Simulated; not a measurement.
Run report: BH₄OF, nudged elastic band

The run: nudged elastic band of BH₄OF. Method and program: RKS BLYP-D4/def2-mTZVP.

It belongs to a series of runs on one base structure; here: band between the two ends. Figures and captions count atoms from 1; the log counts them from 0 in places.

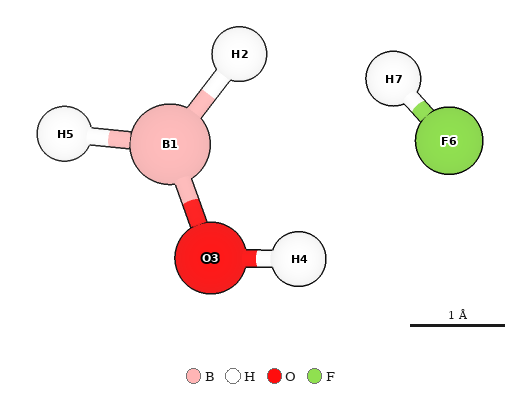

**Figure 1.** The structure as given in the input (ball-and-stick view, seen at a tilt; atoms are numbered from 1 in the order of the input).

Results in brief:

- outcome: converged
- highest image above the start: 1.050 eV
- highest image above the end: 2.395 eV
- hardware: 1 thread of Arm Neoverse V2, 24 GiB of memory available, shared host
- wall time: 5.2 min
- peak memory: 0.13 GiB

Whether the highest image is a saddle point, and of what order, was not checked.

The input:
```yaml
crystal:
  periodic: [false, false, false]
  atoms:
    - { symbol: B, position_ang: [-0.333675, -0.494218, -0.253285] }
    - { symbol: H, position_ang: [-0.760522, 0.191462, 0.655855] }
    - { symbol: O, position_ang: [0.938587, -0.352388, -0.689708] }
    - { symbol: H, position_ang: [1.45075, 0.335621, -0.210084] }
    - { symbol: H, position_ang: [-1.034591, -1.306458, -0.776638] }
    - { symbol: F, position_ang: [1.225577, 1.708878, 1.305709] }
    - { symbol: H, position_ang: [0.338973, 1.367403, 1.358651] }
basis:
  gaussian: { orbitals: def2-mTZVP }
hamiltonian:
  xc: blyp
  dispersion: d4
neb:
  order_check: false
  images: 7
  f_tol: 0.05
  max_iterations: 60
  spring: { min: 2.0, max: 10.0 }
  final_atoms:
    - { symbol: B, position_ang: [0.38822102, 0.22316226, -0.74740732] }
    - { symbol: H, position_ang: [-0.83914611, 0.59838712, 2.81341522] }
    - { symbol: O, position_ang: [1.61628881, -0.33996577, -0.57741504] }
    - { symbol: H, position_ang: [1.63320533, -1.29188145, -0.79075659] }
    - { symbol: H, position_ang: [-0.57414009, -0.37909713, -1.12557857] }
    - { symbol: F, position_ang: [0.27429371, 1.53348629, -0.47278172] }
    - { symbol: H, position_ang: [-0.67362368, 1.10620866, 2.29102403] }
  initial_path:
    images:
      - { positions_ang: [[-0.333675, -0.494218, -0.253285], [-0.760522, 0.191462, 0.655855], [0.938587, -0.352388, -0.689708], [1.45075, 0.335621, -0.210084], [-1.034591, -1.306458, -0.776638], [1.225577, 1.708878, 1.305709], [0.338973, 1.367403, 1.358651]] }
      - { positions_ang: [[-0.24051716, -0.38004579, -0.19110662], [-0.60358176, 0.16925577, 0.8717394], [1.0359465, -0.26514566, -0.66100033], [1.51537804, 0.01715662, -0.30818062], [-1.00499754, -1.02349897, -0.75769111], [0.90574305, 1.66641583, 1.06831995], [0.21712787, 1.26616221, 1.36841933]] }
      - { positions_ang: [[-0.14735932, -0.26587359, -0.12892824], [-0.44664152, 0.14704955, 1.08762381], [1.133306, -0.17790332, -0.63229266], [1.58000608, -0.30130777, -0.40627724], [-0.97540407, -0.74053993, -0.73874423], [0.5859091, 1.62395365, 0.83093091], [0.09528274, 1.16492141, 1.37818766]] }
      - { positions_ang: [[-0.05420148, -0.15170138, -0.06674986], [-0.28970129, 0.12484332, 1.30350821], [1.2306655, -0.09066098, -0.60358499], [1.64463412, -0.61977215, -0.50437387], [-0.94581061, -0.4575809, -0.71979734], [0.26607514, 1.58149148, 0.59354186], [-0.02656239, 1.06368062, 1.38795599]] }
      - { positions_ang: [[0.03895636, -0.03752918, -0.00457148], [-0.13276105, 0.10263709, 1.51939261], [1.32802499, -0.00341864, -0.57487732], [1.70926216, -0.93823654, -0.60247049], [-0.91621715, -0.17462186, -0.70085045], [-0.05375881, 1.5390293, 0.35615281], [-0.14840751, 0.96243982, 1.39772432]] }
      - { positions_ang: [[0.12627253, 0.02764368, -0.19028044], [-0.30935731, 0.2265746, 1.84289826], [1.40009095, -0.08755542, -0.57551175], [1.69024795, -1.02664777, -0.64954201], [-0.83069788, -0.22574068, -0.80703248], [0.02825432, 1.53764355, 0.14891918], [-0.27971156, 0.99838203, 1.62104924]] }
      - { positions_ang: [[0.21358869, 0.09281654, -0.3759894], [-0.48595358, 0.35051211, 2.16640392], [1.4721569, -0.1716922, -0.57614618], [1.67123374, -1.11505899, -0.69661354], [-0.74517862, -0.27685949, -0.91321451], [0.11026745, 1.5362578, -0.05831445], [-0.4110156, 1.03432424, 1.84437417]] }
      - { positions_ang: [[0.30090485, 0.1579894, -0.56169836], [-0.66254984, 0.47444962, 2.48990957], [1.54422286, -0.25582898, -0.57678061], [1.65221954, -1.20347022, -0.74368507], [-0.65965935, -0.32797831, -1.01939654], [0.19228058, 1.53487205, -0.26554809], [-0.54231964, 1.07026645, 2.0676991]] }
      - { positions_ang: [[0.38822102, 0.22316226, -0.74740732], [-0.83914611, 0.59838712, 2.81341522], [1.61628881, -0.33996577, -0.57741504], [1.63320533, -1.29188145, -0.79075659], [-0.57414009, -0.37909713, -1.12557857], [0.27429371, 1.53348629, -0.47278172], [-0.67362368, 1.10620866, 2.29102403]] }
```

Launch command:
```bash
dft run input.yaml --threads 1 --pin off --max-ram 2048MiB --backend cpu --events-out ev --progress --plain --runs-dir out
```

Log:
```
Engine: dft, aarch64-unknown-linux-gnu
Functional definition: BLYP
  parameter beta = 0.0042
  parameter a = 0.04918
  parameter b = 0.132
  parameter c = 0.2533
  parameter d = 0.349
  exchange = b88_x(beta = beta)
  correlation = lyp_c(a = a, b = b, c = c, d = d)
645 factors; their error is unknown
mean field evaluation 1: about -5500.2861 eV, gradient 6.6e1 eV
mean field evaluation 2: about -5470.1890 eV, gradient 1.4e2 eV
mean field evaluation 4: about -5507.2720 eV, gradient 1.0e1 eV
mean field evaluation 8: about -5507.3987 eV, gradient 2.1e-1 eV
mean field -5507.39884005 eV, -202.3931743228 hartree, gradient 4.6e-5 eV, S^2 0.000000; 0 other end points of the search recorded, 0 dependent functions left out
the calculation of the forces begins
reference -5507.39911888 eV, -202.3931845695 hartree; 13, 13 occupied and 61, 61 virtual orbitals, 645 factors
645 factors; their error is unknown
mean field evaluation 16: about -5502.0652 eV, gradient 6.5e1 eV
mean field -5508.75468525 eV, -202.4430007148 hartree, gradient 3.1e-5 eV, S^2 0.000000; 0 other end points of the search recorded, 0 dependent functions left out
[... from here on the field's lines of each further geometry are left out, up to the last ...]
NEB iter   1: max|band force component| = 1.315e2 eV/Å  barrier→ = 20.7475 eV  barrier← = 22.0925 eV  Δτ_max = 0.2000 Å  (235 SCF iters)
NEB iter   2: max|band force component| = 3.907e1 eV/Å  barrier→ = 5.5984 eV  barrier← = 6.9434 eV  Δτ_max = 0.2000 Å  (249 SCF iters)
NEB iter   3: max|band force component| = 2.228e1 eV/Å  barrier→ = 2.7529 eV  barrier← = 4.0978 eV  Δτ_max = 0.2000 Å  (247 SCF iters)
NEB iter   4: max|band force component| = 7.070e0 eV/Å  barrier→ = 1.5983 eV  barrier← = 2.9433 eV  Δτ_max = 0.2000 Å  (248 SCF iters)
NEB iter   5: max|band force component| = 3.290e0 eV/Å  barrier→ = 1.2561 eV  barrier← = 2.6011 eV  Δτ_max = 0.2000 Å  (239 SCF iters)
NEB iter   6: max|band force component| = 3.074e0 eV/Å  barrier→ = 1.1538 eV  barrier← = 2.4987 eV  Δτ_max = 0.1971 Å  (222 SCF iters)
NEB iter   7: max|band force component| = 1.303e0 eV/Å  barrier→ = 1.0998 eV  barrier← = 2.4447 eV  Δτ_max = 0.1917 Å  (229 SCF iters)
NEB iter   8: max|band force component| = 1.649e0 eV/Å  barrier→ = 1.0228 eV  barrier← = 2.3678 eV  Δτ_max = 0.1003 Å  (212 SCF iters)
NEB iter   9: max|band force component| = 1.302e0 eV/Å  barrier→ = 0.9488 eV  barrier← = 2.2937 eV  Δτ_max = 0.1002 Å  (205 SCF iters)
NEB iter  10: max|band force component| = 7.875e-1 eV/Å  barrier→ = 0.8924 eV  barrier← = 2.2374 eV  Δτ_max = 0.1260 Å  (207 SCF iters)
NEB iter  11: max|band force component| = 5.433e-1 eV/Å  barrier→ = 0.9498 eV  barrier← = 2.2947 eV  Δτ_max = 0.1718 Å  (209 SCF iters)
NEB iter  12: max|band force component| = 9.642e-1 eV/Å  barrier→ = 0.9454 eV  barrier← = 2.2903 eV  CI = image 5  Δτ_max = 0.2000 Å  (211 SCF iters)
NEB iter  13: max|band force component| = 1.055e0 eV/Å  barrier→ = 1.0577 eV  barrier← = 2.4027 eV  CI = image 5  Δτ_max = 0.1047 Å  (225 SCF iters)
NEB iter  14: max|band force component| = 5.738e-1 eV/Å  barrier→ = 1.0507 eV  barrier← = 2.3957 eV  CI = image 5  Δτ_max = 0.0980 Å  (207 SCF iters)
NEB iter  15: max|band force component| = 9.834e-1 eV/Å  barrier→ = 1.0501 eV  barrier← = 2.3951 eV  CI = image 5  Δτ_max = 0.0508 Å  (213 SCF iters)
NEB iter  16: max|band force component| = 2.790e-1 eV/Å  barrier→ = 1.0499 eV  barrier← = 2.3949 eV  CI = image 5  Δτ_max = 0.0956 Å  (214 SCF iters)
NEB iter  17: max|band force component| = 1.922e-1 eV/Å  barrier→ = 1.0499 eV  barrier← = 2.3949 eV  CI = image 5  Δτ_max = 0.1033 Å  (179 SCF iters)
NEB iter  18: max|band force component| = 5.224e-1 eV/Å  barrier→ = 1.0499 eV  barrier← = 2.3948 eV  CI = image 5  Δτ_max = 0.0497 Å  (194 SCF iters)
NEB iter  19: max|band force component| = 1.949e-1 eV/Å  barrier→ = 1.0499 eV  barrier← = 2.3948 eV  CI = image 5  Δτ_max = 0.0958 Å  (185 SCF iters)
NEB iter  20: max|band force component| = 1.031e-1 eV/Å  barrier→ = 1.0499 eV  barrier← = 2.3948 eV  CI = image 5  Δτ_max = 0.1046 Å  (166 SCF iters)
NEB iter  21: max|band force component| = 5.390e-1 eV/Å  barrier→ = 1.0499 eV  barrier← = 2.3948 eV  CI = image 5  Δτ_max = 0.0493 Å  (178 SCF iters)
NEB iter  22: max|band force component| = 2.438e-1 eV/Å  barrier→ = 1.0499 eV  barrier← = 2.3948 eV  CI = image 5  Δτ_max = 0.0951 Å  (183 SCF iters)
NEB iter  23: max|band force component| = 1.396e-1 eV/Å  barrier→ = 1.0499 eV  barrier← = 2.3948 eV  CI = image 5  Δτ_max = 0.1035 Å  (149 SCF iters)
NEB iter  24: max|band force component| = 5.723e-1 eV/Å  barrier→ = 1.0499 eV  barrier← = 2.3948 eV  CI = image 5  Δτ_max = 0.0503 Å  (175 SCF iters)
NEB iter  25: max|band force component| = 1.808e-1 eV/Å  barrier→ = 1.0499 eV  barrier← = 2.3948 eV  CI = image 5  Δτ_max = 0.0807 Å  (155 SCF iters)
NEB iter  26: max|band force component| = 3.363e-1 eV/Å  barrier→ = 1.0499 eV  barrier← = 2.3948 eV  CI = image 5  Δτ_max = 0.0420 Å  (153 SCF iters)
NEB iter  27: max|band force component| = 5.255e-1 eV/Å  barrier→ = 1.0499 eV  barrier← = 2.3948 eV  CI = image 5  Δτ_max = 0.0190 Å  (145 SCF iters)
NEB iter  28: max|band force component| = 1.850e-1 eV/Å  barrier→ = 1.0499 eV  barrier← = 2.3948 eV  CI = image 5  Δτ_max = 0.0400 Å  (152 SCF iters)
NEB iter  29: max|band force component| = 2.292e-1 eV/Å  barrier→ = 1.0499 eV  barrier← = 2.3948 eV  CI = image 5  Δτ_max = 0.0205 Å  (149 SCF iters)
NEB iter  30: max|band force component| = 8.096e-2 eV/Å  barrier→ = 1.0499 eV  barrier← = 2.3948 eV  CI = image 5  Δτ_max = 0.0405 Å  (141 SCF iters)
NEB iter  31: max|band force component| = 2.830e-1 eV/Å  barrier→ = 1.0499 eV  barrier← = 2.3948 eV  CI = image 5  Δτ_max = 0.0203 Å  (145 SCF iters)
NEB iter  32: max|band force component| = 8.148e-2 eV/Å  barrier→ = 1.0499 eV  barrier← = 2.3948 eV  CI = image 5  Δτ_max = 0.0206 Å  (147 SCF iters)
the calculation of the forces begins
reference -5508.20637005 eV, -202.4228505028 hartree; 13, 13 occupied and 61, 61 virtual orbitals, 645 factors
645 factors; their error is unknown
mean field -5506.32859707 eV, -202.3538436186 hartree, gradient 8.6e-5 eV, S^2 0.000000; 1 other end points of the search recorded, 0 dependent functions left out
the calculation of the forces begins
reference -5506.32888517 eV, -202.3538542063 hartree; 13, 13 occupied and 61, 61 virtual orbitals, 645 factors
NEB iter  33: max|band force component| = 4.417e-2 eV/Å  barrier→ = 1.0499 eV  barrier← = 2.3948 eV  CI = image 5  Δτ_max = 0.0000 Å  (329 SCF iters)
```

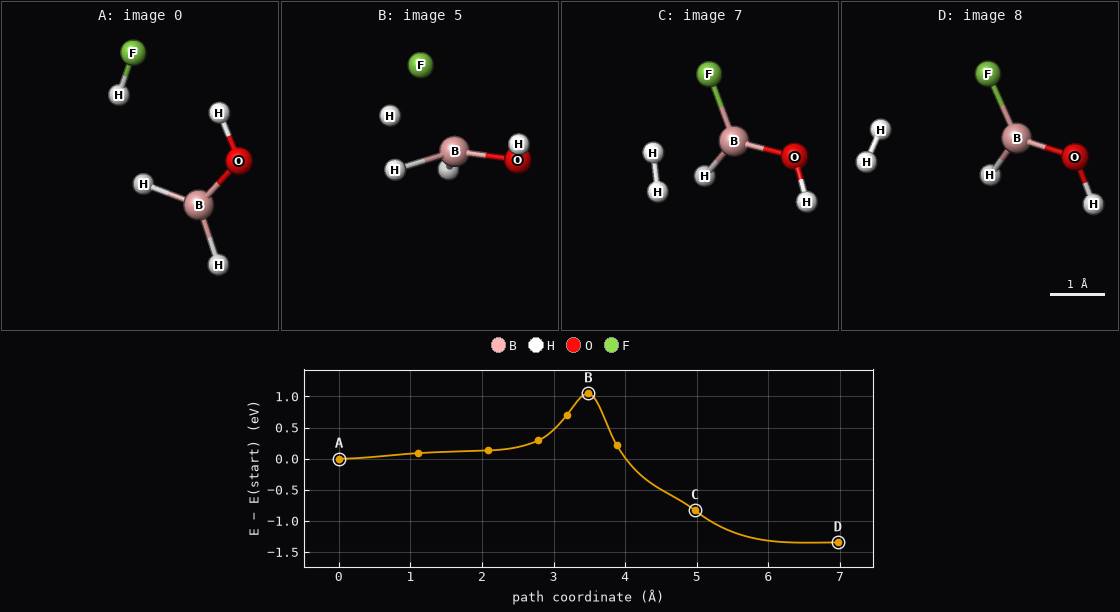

**Figure 2.** Images of the last band (counted from 0; ball-and-stick, seen at a tilt) above the energy along the path; the line is a cubic interpolation that uses the forces. The highest image is number 5, 1.050 eV above the start and 2.395 eV above the end (the climbing image); the end lies 1.345 eV below the start. The path is 6.97 Å long. The band converged in 33 iterations.

```
Total energy: -5506.47951216 eV, -202.3593896460 hartree
Atom 0 at    -0.043207     0.036368    -0.074527 Å, force    -0.000002    -0.000014     0.000016 eV/Å
Atom 1 at    -0.190582    -0.139782     1.272013 Å, force     0.000001     0.000004    -0.000004 eV/Å
Atom 2 at     1.073396    -0.536418    -0.618749 Å, force     0.000001     0.000020    -0.000008 eV/Å
Atom 3 at     1.900357    -0.430820    -0.111699 Å, force     0.000000    -0.000010     0.000001 eV/Å
Atom 4 at    -1.093198    -0.051400    -0.618477 Å, force     0.000000     0.000002    -0.000001 eV/Å
Atom 5 at     0.206295     1.703980     0.360062 Å, force    -0.000001     0.000004    -0.000001 eV/Å
Atom 6 at    -0.027961     0.868373     1.181877 Å, force    -0.000000    -0.000006    -0.000003 eV/Å
Dipole moment:     0.171458    -0.163536     0.388040 e Å
this run last wrote the band of iteration 33 to [file]
```

The last band as extended XYZ (Å, eV, eV/Å):
```
7
Properties=species:S:1:pos:R:3:forces:R:3 image=0 energy=-5507.52910
B    -0.3337   -0.4942   -0.2533   -0.0106  -0.0041   0.0002
H    -0.7605    0.1915    0.6559   -0.0012   0.0041   0.0034
O     0.9386   -0.3524   -0.6897    0.0070  -0.0015  -0.0047
H     1.4507    0.3356   -0.2101   -0.0046   0.0002   0.0018
H    -1.0346   -1.3065   -0.7766    0.0058  -0.0002  -0.0018
F     1.2256    1.7089    1.3057    0.0046   0.0023   0.0006
H     0.3390    1.3674    1.3587   -0.0010  -0.0007   0.0005
7
Properties=species:S:1:pos:R:3:forces:R:3 image=1 energy=-5507.43941
B    -0.2439   -0.4860   -0.2173    0.0229  -0.0310  -0.0215
H    -0.3871   -0.0920    0.9206   -0.0256   0.0141  -0.0093
O     0.9810   -0.5043   -0.7977   -0.0345   0.0317   0.0497
H     1.6993   -0.1357   -0.2439   -0.0066   0.0212  -0.0111
H    -1.1756   -0.8775   -0.8483   -0.0046  -0.0371  -0.0157
F     0.7901    2.1291    1.2891    0.0421  -0.0015   0.0132
H     0.1613    1.4167    1.2880    0.0064   0.0026  -0.0053
7
Properties=species:S:1:pos:R:3:forces:R:3 image=2 energy=-5507.39613
B    -0.1064   -0.4131   -0.1572   -0.0018  -0.0138  -0.0081
H    -0.0965   -0.2644    1.0476    0.0008   0.0100  -0.0114
O     1.0553   -0.5934   -0.8326    0.0003  -0.0147  -0.0057
H     1.8605   -0.5516   -0.2795   -0.0016  -0.0083  -0.0071
H    -1.1262   -0.4239   -0.7731   -0.0010  -0.0294  -0.0120
F     0.2274    2.2985    1.0876    0.0050   0.0342   0.0390
H     0.0109    1.3982    1.2977   -0.0017   0.0221   0.0053
7
Properties=species:S:1:pos:R:3:forces:R:3 image=3 energy=-5507.23611
B    -0.0906   -0.2781   -0.0732   -0.0252  -0.2309  -0.0318
H    -0.1001   -0.3558    1.1493    0.0386  -0.1133  -0.0847
O     1.0650   -0.4489   -0.7645    0.0011  -0.0029  -0.0594
H     1.8727   -0.4729   -0.2151   -0.0274  -0.1105  -0.0103
H    -1.1141   -0.1366   -0.6618    0.0065  -0.1204  -0.0814
F     0.1683    1.9588    0.7052   -0.0005   0.2909   0.2039
H     0.0240    1.1838    1.2506    0.0070   0.2870   0.0637
7
Properties=species:S:1:pos:R:3:forces:R:3 image=4 energy=-5506.82407
B    -0.0682   -0.1236   -0.0469   -0.1116  -0.8491   0.1252
H    -0.1232   -0.2672    1.2146    0.0586  -0.3243  -0.2973
O     1.0745   -0.4493   -0.7125    0.0353   0.0873  -0.1565
H     1.9003   -0.3801   -0.1961   -0.0496  -0.1551   0.0374
H    -1.1135   -0.0807   -0.6037    0.0014  -0.0702  -0.1365
F     0.1481    1.7578    0.5407   -0.0430   0.3485   0.5742
H     0.0071    0.9933    1.1943    0.1090   0.9629  -0.1465
7
Properties=species:S:1:pos:R:3:forces:R:3 image=5 energy=-5506.47922
B    -0.0432    0.0364   -0.0745    0.0000   0.0000   0.0000
H    -0.1906   -0.1398    1.2720    0.0000   0.0000   0.0000
O     1.0734   -0.5364   -0.6187    0.0000   0.0000   0.0000
H     1.9004   -0.4308   -0.1117    0.0000   0.0000   0.0000
H    -1.0932   -0.0514   -0.6185    0.0000   0.0000   0.0000
F     0.2063    1.7040    0.3601    0.0000   0.0000   0.0000
H    -0.0280    0.8684    1.1819    0.0000   0.0000   0.0000
7
Properties=species:S:1:pos:R:3:forces:R:3 image=6 energy=-5507.31192
B     0.0166    0.2173   -0.1927    0.4266   1.4722  -0.9004
H    -0.2635   -0.0527    1.3659   -0.1308   0.2457   0.8259
O     1.0633   -0.6070   -0.5145   -0.1699  -0.1203   0.3064
H     1.8995   -0.4633   -0.0310    0.0642   0.2228  -0.1405
H    -1.0561   -0.0356   -0.6512    0.0630   0.0652   0.1303
F     0.2788    1.6551    0.1208    0.2629  -0.4444  -1.4425
H    -0.1135    0.7366    1.2932   -0.5161  -1.4411   1.2207
7
Properties=species:S:1:pos:R:3:forces:R:3 image=7 energy=-5508.35811
B     0.1427    0.3535   -0.4435    0.1482   0.1995  -0.3100
H    -0.3480    0.0637    1.6742   -0.0633  -0.0026   0.3835
O     1.3664   -0.2385   -0.4340    0.4104   0.5768  -0.0086
H     1.5906   -1.0743   -0.0159   -0.3562  -0.6643  -0.0991
H    -0.9259   -0.1489   -0.6410    0.1542  -0.1265   0.0236
F     0.1947    1.7061   -0.3501   -0.1881   0.0811  -0.4476
H    -0.1954    0.7888    1.6008   -0.1053  -0.0640   0.4582
7
Properties=species:S:1:pos:R:3:forces:R:3 image=8 energy=-5508.87407
B     0.3882    0.2232   -0.7474   -0.0118   0.0015  -0.0156
H    -0.8391    0.5984    2.8134    0.0054   0.0195  -0.0183
O     1.6163   -0.3400   -0.5774    0.0102  -0.0082   0.0068
H     1.6332   -1.2919   -0.7908    0.0029   0.0000  -0.0027
H    -0.5741   -0.3791   -1.1256    0.0010   0.0011   0.0057
F     0.2743    1.5335   -0.4728   -0.0014   0.0044   0.0047
H    -0.6736    1.1062    2.2910   -0.0063  -0.0183   0.0193
```
